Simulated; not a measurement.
## Electronic structure of C₃H₄N (charge −1) in real space

The calculation's input:

```
crystal:
  periodic: [false, false, false]
  atoms:
    - {symbol: C, position_ang: [-0.608917, 1.278903, 0.038012]}
    - {symbol: C, position_ang: [-0.093904, 0.087590, 0.372518]}
    - {symbol: C, position_ang: [0.457832, -0.998955, 0.768430]}
    - {symbol: N, position_ang: [0.169536, -2.297485, 0.301300]}
    - {symbol: H, position_ang: [-1.495709, 1.689134, 0.525640]}
    - {symbol: H, position_ang: [-0.152502, 1.920014, -0.718904]}
    - {symbol: H, position_ang: [0.946999, -2.929971, 0.399749]}
    - {symbol: H, position_ang: [-0.191501, -2.345708, -0.652336]}
basis:
  gaussian: {orbitals: "def2-TZVPPD.json"}
total_charge: -1
hamiltonian: {xc: pbe0, dispersion: d4}
output: {orbitals: {seedname: orbitals}}
```

Run with:

```sh
dft run in.yaml --threads 2 --pin off --events-out ev --progress --plain --max-ram 4352MiB
```

Geometry: PBE0-D4/def2-TZVPD; the highest occupied orbital lies above zero, a sign that basis and functional describe the outermost electron poorly.

All numbers below come from an electronic-structure code, RKS PBE0-D4/def2-TZVPPD.

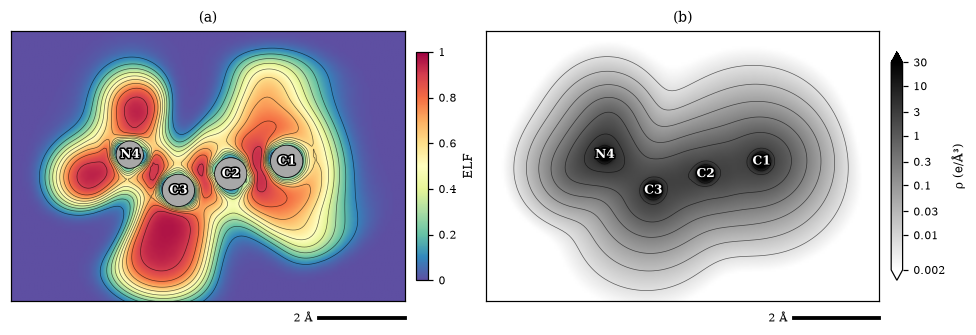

Figure 1. (a) ELF; (b) total electron density on the plane of atoms C2, C3 and N4. Grey discs cover the atomic cores in the ELF map.

Q: Interpret the plot.

A:
- The section cuts through C and N sites.
- C–C (1.28 Å): ρ at the midpoint is about 2.5 e/Å³; the ELF peaks at about 0.90 between the atoms (a multiple bond).
- C–N (1.41 Å): ρ is about 2.1 e/Å³ halfway; the ELF peaks at about 0.90 between the atoms (a covalent bond).
- C–C (1.34 Å): the density is about 2.2 e/Å³ at the midpoint; the ELF peaks at about 0.90 between the atoms (a short, multiple covalent bond).
- The ELF also peaks beside C3, away from the bonds: lone-pair regions.

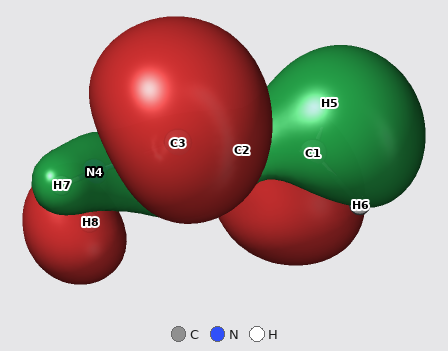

Figure 2. The HOMO at ±0.06 Å⁻³ᐟ² (green and red are the two phases), seen at a tilt.

Q: Where does this orbital lie, and at what energy?

A: It lies mainly on C3 (about 45 %), C1 (about 25 %) and C2 (about 10 %). Its energy is 0.47 eV.

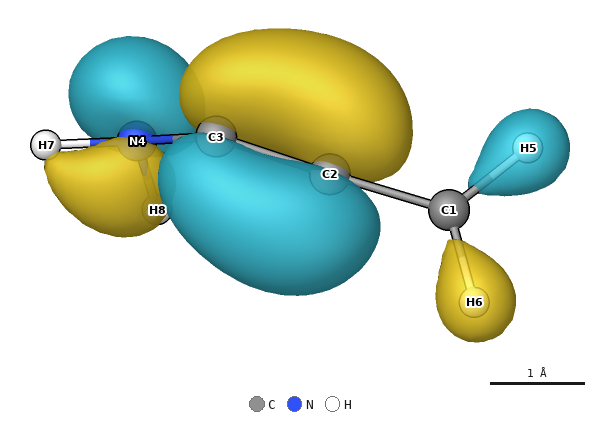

Figure 3. The HOMO−1 at ±0.15 Å⁻³ᐟ² (yellow and cyan are the two phases), seen at a tilt.

Q: Describe this orbital and give its energy.

A: By Hirshfeld shares it lies mainly on C2 (about 35 %), C3 (about 25 %), N4 (about 20 %) and C1 (about 5 %). Its energy is −0.20 eV.

Time and hardware: the PBE0-D4/def2-TZVPPD run behind this (8 atoms in its input) took 3.5 s of wall time on 2 threads of Arm Neoverse V2. The host was shared with other jobs. The program was a development build.
